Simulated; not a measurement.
**C2H9FSi: geometry relaxation (part 2 of 2)**

C2H9FSi; RKS PBE0-D4/def2-TZVP. The geometry is a transition state displaced along its imaginary mode. The reaction was set up to form Si1–C7 and F2–H6 and to break Si1–F2 and H6–C7 (atoms counted from 1 in the order of the input); sticks are drawn by distance alone.

### Trajectory as extended XYZ, continued
```
13
Properties=species:S:1:pos:R:3:forces:R:3 step=10 energy=-12809.58378
Si   -0.8170   -0.1355   -0.5138   -0.0224   0.0268   0.0233
F     2.8389   -0.0633   -0.4726   -0.1882   0.1012  -0.0027
H    -0.2578   -0.3373   -1.8815    0.0265  -0.0042  -0.0101
H    -2.3017   -0.0954   -0.6343    0.0224  -0.0145  -0.0065
C    -0.2774   -1.5366    0.5977    0.0243  -0.0353   0.0565
H     2.0461    0.4052   -0.5699    0.1909  -0.0931  -0.0362
C    -0.2590    1.5379    0.1376    0.1234   0.1448   0.0115
H     0.8130   -1.6456    0.5807   -0.1090   0.0049   0.0186
H    -0.5880   -1.3548    1.6329    0.0243  -0.0394  -0.0964
H    -0.7190   -2.4831    0.2691    0.0487   0.0690   0.0373
H    -0.5114    2.3285   -0.5803    0.0125  -0.1009   0.1262
H    -0.7826    1.7520    1.0769    0.0597   0.0103  -0.0940
H     0.8163    1.6281    0.3576   -0.2130  -0.0696  -0.0274
13
Properties=species:S:1:pos:R:3:forces:R:3 step=11 energy=-12809.59448
Si   -0.8096   -0.1363   -0.5045    0.0595   0.0367   0.0531
F     2.8050   -0.0664   -0.4799   -0.4002   0.2790  -0.1079
H    -0.2196   -0.3364   -1.8611    0.0139  -0.0030  -0.0094
H    -2.2917   -0.1041   -0.6542    0.0216  -0.0041  -0.0162
C    -0.2856   -1.5387    0.6124   -0.0067  -0.0476   0.0702
H     2.0612    0.4439   -0.7101    0.4013  -0.2768   0.0634
C    -0.2567    1.5367    0.1542    0.0651   0.1480   0.0389
H     0.8047   -1.6387    0.6257   -0.0821   0.0223  -0.0054
H    -0.6250   -1.3702    1.6406    0.0143  -0.0273  -0.0933
H    -0.7099   -2.4858    0.2647    0.0372   0.0517   0.0368
H    -0.4744    2.3272   -0.5762    0.0076  -0.1073   0.1489
H    -0.8089    1.7629    1.0753    0.0661   0.0120  -0.1259
H     0.8107    1.6058    0.4132   -0.1975  -0.0837  -0.0532
13
Properties=species:S:1:pos:R:3:forces:R:3 step=12 energy=-12809.61953
Si   -0.7793   -0.1273   -0.4895    0.0724   0.0269  -0.0361
F     2.7721   -0.0870   -0.6037   -0.1466   0.1282  -0.0261
H    -0.0804   -0.3146   -1.8032   -0.0379   0.0103   0.0438
H    -2.2483   -0.1230   -0.7521    0.0667  -0.0046  -0.0078
C    -0.3013   -1.5296    0.6479   -0.0132  -0.0396   0.0929
H     2.0440    0.3992   -0.9043    0.1371  -0.1359  -0.0243
C    -0.2742    1.5457    0.1986   -0.0028   0.0681   0.0600
H     0.7893   -1.5978    0.7303   -0.1078   0.0127  -0.0080
H    -0.7128   -1.3813    1.6532    0.0341  -0.0265  -0.1080
H    -0.6753   -2.4848    0.2651    0.0398   0.0671   0.0368
H    -0.4750    2.3447   -0.5241    0.0186  -0.0794   0.0794
H    -0.8453    1.7657    1.1074    0.0437  -0.0002  -0.0689
H     0.7868    1.5901    0.4744   -0.1040  -0.0271  -0.0336
13
Properties=species:S:1:pos:R:3:forces:R:3 step=13 energy=-12809.61828 accepted=F
Si   -0.7579   -0.1221   -0.4829    0.0094   0.0716   0.0595
F     2.7523   -0.0272   -0.5748   -1.3028   0.6537  -0.8828
H    -0.0319   -0.3028   -1.7849    0.0155   0.0089   0.0395
H    -2.2192   -0.1274   -0.7899    0.0787  -0.0060  -0.0154
C    -0.3088   -1.5279    0.6620    0.0096  -0.0428   0.0469
H     2.0199    0.3202   -1.0801    1.2663  -0.6825   0.8271
C    -0.2756    1.5483    0.2233   -0.0261   0.0283   0.0447
H     0.7792   -1.5917    0.7700   -0.0852   0.0115   0.0031
H    -0.7449   -1.3869    1.6574    0.0283  -0.0035  -0.1046
H    -0.6688   -2.4821    0.2663    0.0268   0.0402   0.0275
H    -0.4665    2.3478   -0.4995    0.0082  -0.0375   0.0515
H    -0.8580    1.7660    1.1246    0.0111  -0.0133  -0.0609
H     0.7806    1.5859    0.5084   -0.0397  -0.0286  -0.0361
13
Properties=species:S:1:pos:R:3:forces:R:3 step=14 energy=-12809.63282
Si   -0.7588   -0.1275   -0.4860    0.0282   0.0281  -0.0032
F     2.7474   -0.0397   -0.6273   -0.1692   0.1363  -0.0529
H    -0.0193   -0.3107   -1.7805   -0.0461   0.0051   0.0503
H    -2.2211   -0.1275   -0.7912    0.0946  -0.0017  -0.0174
C    -0.3140   -1.5326    0.6624    0.0188  -0.0394   0.0766
H     2.0053    0.3793   -0.9911    0.1587  -0.1585  -0.0033
C    -0.2691    1.5440    0.2131   -0.0242   0.0344   0.0562
H     0.7751   -1.6041    0.7637   -0.1147   0.0104  -0.0001
H    -0.7423   -1.3833    1.6607    0.0352  -0.0157  -0.1226
H    -0.6831   -2.4873    0.2737    0.0359   0.0733   0.0330
H    -0.4687    2.3449   -0.5059    0.0172  -0.0523   0.0443
H    -0.8415    1.7615    1.1204    0.0196  -0.0086  -0.0422
H     0.7905    1.5830    0.4880   -0.0540  -0.0113  -0.0187
13
Properties=species:S:1:pos:R:3:forces:R:3 step=15 energy=-12809.64561
Si   -0.7487   -0.1226   -0.4806   -0.0089   0.0338   0.0255
F     2.7426   -0.0032   -0.6108   -0.4933   0.2500  -0.2772
H    -0.0035   -0.3054   -1.7708    0.0183   0.0116   0.0248
H    -2.2036   -0.1277   -0.8122    0.0629  -0.0038  -0.0081
C    -0.3156   -1.5315    0.6667    0.0216  -0.0247   0.0383
H     1.9928    0.3188   -1.0654    0.4664  -0.2823   0.2162
C    -0.2719    1.5475    0.2257   -0.0147   0.0033   0.0343
H     0.7714   -1.6024    0.7773   -0.0721   0.0102   0.0110
H    -0.7523   -1.3841    1.6599    0.0180  -0.0065  -0.0737
H    -0.6799   -2.4850    0.2739    0.0189   0.0455   0.0155
H    -0.4708    2.3468   -0.4932    0.0039  -0.0156   0.0159
H    -0.8468    1.7624    1.1304   -0.0084  -0.0088  -0.0132
H     0.7864    1.5865    0.4992   -0.0127  -0.0126  -0.0093
13
Properties=species:S:1:pos:R:3:forces:R:3 step=16 energy=-12809.66181
Si   -0.7343   -0.1157   -0.4751    0.0109   0.0740   0.0647
F     2.7187    0.0516   -0.6114   -0.7998   0.2086  -0.5994
H     0.0436   -0.2904   -1.7496    0.0221   0.0023   0.0087
H    -2.1813   -0.1307   -0.8407    0.0735  -0.0101  -0.0221
C    -0.3175   -1.5271    0.6744    0.0170  -0.0211   0.0004
H     1.9755    0.2158   -1.1678    0.7493  -0.2508   0.5440
C    -0.2764    1.5520    0.2439   -0.0191  -0.0137   0.0300
H     0.7665   -1.5924    0.8061   -0.0434   0.0093   0.0172
H    -0.7744   -1.3855    1.6581    0.0051   0.0004  -0.0422
H    -0.6691   -2.4801    0.2709    0.0109   0.0198   0.0106
H    -0.4719    2.3524   -0.4737    0.0023   0.0026   0.0028
H    -0.8593    1.7612    1.1440   -0.0243  -0.0074   0.0021
H     0.7803    1.5888    0.5211   -0.0046  -0.0139  -0.0169
13
Properties=species:S:1:pos:R:3:forces:R:3 step=17 energy=-12809.69502
Si   -0.7002   -0.0850   -0.4599   -0.0387  -0.0247  -0.0712
F     2.7304   -0.0484   -0.7365   -0.1636   0.0515  -0.0975
H     0.1118   -0.2306   -1.7204    0.0751   0.0022   0.0510
H    -2.1224   -0.1516   -0.9050    0.0361   0.0330   0.0251
C    -0.3001   -1.5062    0.6831    0.0424   0.0063   0.0061
H     1.9579    0.0328   -1.2463    0.0864  -0.0769   0.0635
C    -0.3177    1.5844    0.2873   -0.0388   0.0072   0.0497
H     0.7781   -1.5456    0.8607   -0.0214  -0.0109   0.0267
H    -0.8010   -1.3873    1.6479    0.0022   0.0000  -0.0301
H    -0.6106   -2.4629    0.2549    0.0102   0.0440  -0.0001
H    -0.5095    2.3855   -0.4303    0.0058  -0.0042  -0.0062
H    -0.9443    1.7671    1.1646    0.0158  -0.0079  -0.0030
H     0.7279    1.6477    0.5999   -0.0114  -0.0196  -0.0139
13
Properties=species:S:1:pos:R:3:forces:R:3 step=18 energy=-12809.70624
Si   -0.6539   -0.0751   -0.4662    0.0172   0.0465   0.1044
F     2.6031   -0.0223   -0.7801   -0.3105  -0.0391  -0.2914
H     0.2355   -0.2097   -1.6798   -0.1303  -0.0198  -0.0306
H    -2.0622   -0.1421   -0.9536    0.0797  -0.0170  -0.0541
C    -0.2817   -1.4932    0.6882    0.0348  -0.0088   0.0112
H     1.8303   -0.0998   -1.3085    0.3572   0.0405   0.3180
C    -0.3182    1.5895    0.3079   -0.0152   0.0269  -0.0059
H     0.7886   -1.5257    0.9123   -0.0467   0.0094  -0.0001
H    -0.8244   -1.3817    1.6312    0.0002   0.0004  -0.0399
H    -0.5674   -2.4490    0.2438    0.0060  -0.0100   0.0037
H    -0.5064    2.3944   -0.4066    0.0060   0.0051   0.0082
H    -0.9641    1.7535    1.1746    0.0033  -0.0188  -0.0121
H     0.7211    1.6612    0.6369   -0.0017  -0.0154  -0.0114
13
Properties=species:S:1:pos:R:3:forces:R:3 step=19 energy=-12809.62742 accepted=F
Si   -0.6567   -0.0744   -0.4701   -0.1259   0.0542   0.1439
F     2.6882   -0.0170   -0.8741   -2.3851  -0.2222  -0.6123
H     0.2160   -0.2150   -1.6931    0.0695  -0.0047   0.0266
H    -2.0612   -0.1375   -0.9621    0.0508  -0.0303  -0.0478
C    -0.2798   -1.4915    0.6829   -0.0004   0.0097  -0.0209
H     1.7447   -0.1047   -1.1482    2.3531   0.2120   0.5037
C    -0.3160    1.5886    0.3029    0.0058   0.0107  -0.0443
H     0.7863   -1.5139    0.9203    0.0101  -0.0060   0.0207
H    -0.8348   -1.3887    1.6181   -0.0117   0.0064   0.0059
H    -0.5501   -2.4481    0.2328    0.0076  -0.0305  -0.0113
H    -0.5086    2.3956   -0.4078    0.0125  -0.0002   0.0057
H    -0.9532    1.7497    1.1749   -0.0167  -0.0150   0.0211
H     0.7254    1.6570    0.6236    0.0303   0.0159   0.0091
13
Properties=species:S:1:pos:R:3:forces:R:3 step=20 energy=-12809.71502
Si   -0.6592   -0.0706   -0.4568   -0.0107  -0.0107  -0.0707
F     2.6144   -0.0252   -0.8021    0.0384  -0.0017  -0.0039
H     0.1989   -0.2181   -1.6897   -0.0064   0.0076   0.0089
H    -2.0606   -0.1423   -0.9530   -0.0051  -0.0051  -0.0043
C    -0.2799   -1.4921    0.6881   -0.0098   0.0019   0.0059
H     1.8121   -0.1087   -1.2656   -0.0179  -0.0012  -0.0096
C    -0.3109    1.5945    0.3062    0.0038  -0.0023  -0.0110
H     0.7786   -1.4856    0.9583   -0.0068   0.0002   0.0285
H    -0.8724   -1.4126    1.6028    0.0158  -0.0166   0.0193
H    -0.5071   -2.4526    0.2201   -0.0031   0.0151  -0.0061
H    -0.5087    2.4012   -0.4033   -0.0112  -0.0069   0.0039
H    -0.9413    1.7532    1.1846    0.0235   0.0125   0.0094
H     0.7364    1.6590    0.6103   -0.0105   0.0072   0.0299
13
Properties=species:S:1:pos:R:3:forces:R:3 step=21 energy=-12809.71668
Si   -0.6509   -0.0703   -0.4571   -0.0181   0.0120   0.0520
F     2.6471   -0.0372   -0.8747    0.0336   0.0005   0.0081
H     0.2249   -0.2142   -1.6744   -0.0007  -0.0047  -0.0227
H    -2.0436   -0.1455   -0.9753   -0.0097  -0.0047  -0.0083
C    -0.2899   -1.4893    0.6994    0.0086   0.0181  -0.0008
H     1.8163   -0.1136   -1.2871   -0.0079  -0.0013  -0.0102
C    -0.3181    1.5954    0.3146    0.0068  -0.0157   0.0099
H     0.7610   -1.4791    0.9985    0.0023  -0.0046  -0.0097
H    -0.8995   -1.4177    1.6034   -0.0167   0.0002  -0.0056
H    -0.5021   -2.4482    0.2220    0.0063  -0.0102   0.0050
H    -0.5264    2.4024   -0.3908    0.0062   0.0117   0.0007
H    -0.9452    1.7464    1.1967   -0.0140  -0.0045  -0.0049
H     0.7268    1.6709    0.6249    0.0034   0.0030  -0.0133
13
Properties=species:S:1:pos:R:3:forces:R:3 step=22 energy=-12809.71697
Si   -0.6581   -0.0679   -0.4531    0.0075   0.0042   0.0014
F     2.6857   -0.0380   -0.9025   -0.0211  -0.0113  -0.0062
H     0.2173   -0.2108   -1.6712    0.0178  -0.0049  -0.0048
H    -2.0499   -0.1463   -0.9742   -0.0103   0.0002   0.0052
C    -0.2953   -1.4872    0.7023    0.0069   0.0089   0.0258
H     1.8493   -0.1331   -1.2991    0.0087   0.0140   0.0035
C    -0.3255    1.5973    0.3195   -0.0054  -0.0036   0.0076
H     0.7540   -1.4701    1.0093   -0.0205  -0.0061  -0.0102
H    -0.9133   -1.4220    1.6021    0.0069  -0.0047  -0.0247
H    -0.4966   -2.4469    0.2211    0.0068   0.0033   0.0101
H    -0.5335    2.4055   -0.3852    0.0072  -0.0018   0.0089
H    -0.9533    1.7469    1.2016   -0.0047  -0.0005  -0.0067
H     0.7196    1.6726    0.6294    0.0001   0.0023  -0.0101
13
Properties=species:S:1:pos:R:3:forces:R:3 step=23 energy=-12809.71729
Si   -0.6559   -0.0674   -0.4538    0.0006  -0.0042  -0.0027
F     2.6782   -0.0539   -0.9014   -0.0021  -0.0011   0.0000
H     0.2207   -0.2093   -1.6725   -0.0011   0.0008   0.0042
H    -2.0489   -0.1467   -0.9724   -0.0007   0.0001  -0.0008
C    -0.2925   -1.4858    0.7023   -0.0013  -0.0011  -0.0093
H     1.8408   -0.1245   -1.3010   -0.0009   0.0008  -0.0009
C    -0.3257    1.5975    0.3202    0.0054  -0.0012  -0.0075
H     0.7548   -1.4662    1.0128    0.0036   0.0006   0.0033
H    -0.9155   -1.4231    1.5977   -0.0030   0.0002   0.0045
H    -0.4880   -2.4469    0.2213    0.0019   0.0052   0.0012
H    -0.5302    2.4067   -0.3843   -0.0024  -0.0002   0.0016
H    -0.9566    1.7469    1.1998   -0.0009   0.0002   0.0020
H     0.7189    1.6727    0.6314    0.0010   0.0000   0.0043
13
Properties=species:S:1:pos:R:3:forces:R:3 step=24 energy=-12809.71732
Si   -0.6562   -0.0671   -0.4537    0.0089   0.0005  -0.0029
F     2.6748   -0.0575   -0.9017    0.0000  -0.0005   0.0000
H     0.2205   -0.2085   -1.6721   -0.0009  -0.0009  -0.0017
H    -2.0489   -0.1467   -0.9733   -0.0005   0.0004   0.0021
C    -0.2914   -1.4851    0.7021   -0.0041   0.0003   0.0025
H     1.8373   -0.1256   -1.3014   -0.0003   0.0001  -0.0001
C    -0.3249    1.5976    0.3200   -0.0048  -0.0004   0.0024
H     0.7547   -1.4621    1.0169    0.0004   0.0019  -0.0011
H    -0.9179   -1.4254    1.5956   -0.0003  -0.0010  -0.0003
H    -0.4816   -2.4462    0.2196    0.0006   0.0000   0.0000
H    -0.5293    2.4072   -0.3840   -0.0004   0.0006   0.0000
H    -0.9563    1.7469    1.1995    0.0004   0.0007  -0.0005
H     0.7194    1.6726    0.6325    0.0008  -0.0018  -0.0003
13
Properties=species:S:1:pos:R:3:forces:R:3 step=25 energy=-12809.71733
Si   -0.6557   -0.0668   -0.4543    0.0004  -0.0001   0.0005
F     2.6746   -0.0602   -0.9018    0.0005  -0.0003   0.0000
H     0.2200   -0.2082   -1.6733   -0.0002   0.0002   0.0006
H    -2.0489   -0.1464   -0.9725   -0.0003  -0.0001  -0.0003
C    -0.2910   -1.4844    0.7021    0.0005  -0.0003  -0.0002
H     1.8373   -0.1270   -1.3025   -0.0006  -0.0002  -0.0002
C    -0.3253    1.5977    0.3203    0.0008   0.0005  -0.0004
H     0.7545   -1.4593    1.0187   -0.0002   0.0004  -0.0001
H    -0.9194   -1.4259    1.5943   -0.0003   0.0000  -0.0001
H    -0.4784   -2.4458    0.2191    0.0003   0.0000   0.0001
H    -0.5296    2.4077   -0.3831   -0.0001   0.0002   0.0002
H    -0.9568    1.7462    1.1998   -0.0003  -0.0002   0.0000
H     0.7190    1.6724    0.6331   -0.0003  -0.0002  -0.0002
```

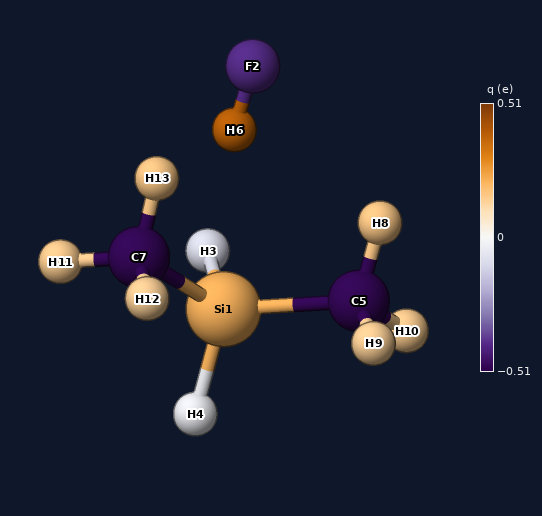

*Mulliken charges, as the colour of each atom (ball-and-stick view, seen at a tilt; atoms are numbered from 1 in the order of the input).*

By element: Si +0.21, F −0.40, H −0.08 to +0.38 and C −0.49 e.

This output came from the following input.

### Input
```yaml
crystal:
  periodic: [false, false, false]
  atoms:
    - {symbol: Si, position_ang: [-0.385336, -0.223474, -0.582427]}
    - {symbol: F, position_ang: [1.785557, 0.055839, -0.425367]}
    - {symbol: H, position_ang: [-0.060728, -0.493053, -2.021625]}
    - {symbol: H, position_ang: [-1.820904, 0.070690, -0.569374]}
    - {symbol: C, position_ang: [-0.180031, -1.705780, 0.562831]}
    - {symbol: H, position_ang: [1.296061, 0.691680, -0.212954]}
    - {symbol: C, position_ang: [0.011912, 1.608684, 0.090080]}
    - {symbol: H, position_ang: [0.731889, -2.287434, 0.412420]}
    - {symbol: H, position_ang: [-0.185370, -1.363025, 1.601078]}
    - {symbol: H, position_ang: [-1.041622, -2.367509, 0.441412]}
    - {symbol: H, position_ang: [-0.508165, 2.210295, -0.652808]}
    - {symbol: H, position_ang: [-0.559441, 1.598293, 1.018474]}
    - {symbol: H, position_ang: [0.916479, 2.204796, 0.338260]}
basis:
  gaussian: {orbitals: def2-TZVP}
hamiltonian: {xc: pbe0, dispersion: d4}
relax: {f_tol: 0.005, max_steps: 200}
```

Launch command:
```bash
dft run in.yaml --threads 4 --pin off --events-out ev --progress --plain --max-ram 9574MiB
```

### Key numbers

- outcome: converged
- total energy: −12809.7174 eV
- mean-field energy: −12809.5419 eV
- dispersion energy: −0.1755 eV
- SCF solution under orbital rotations: stable
- largest force (length of the vector) at the end: 0.001 eV/Å
- dipole moment: 2.10 D
- hardware: 4 threads of Intel Xeon @ 2.50GHz, 180 GiB of memory available, shared host
- wall time: 1.9 min (CPU time 6.7 min)
- peak memory: 0.45 GiB
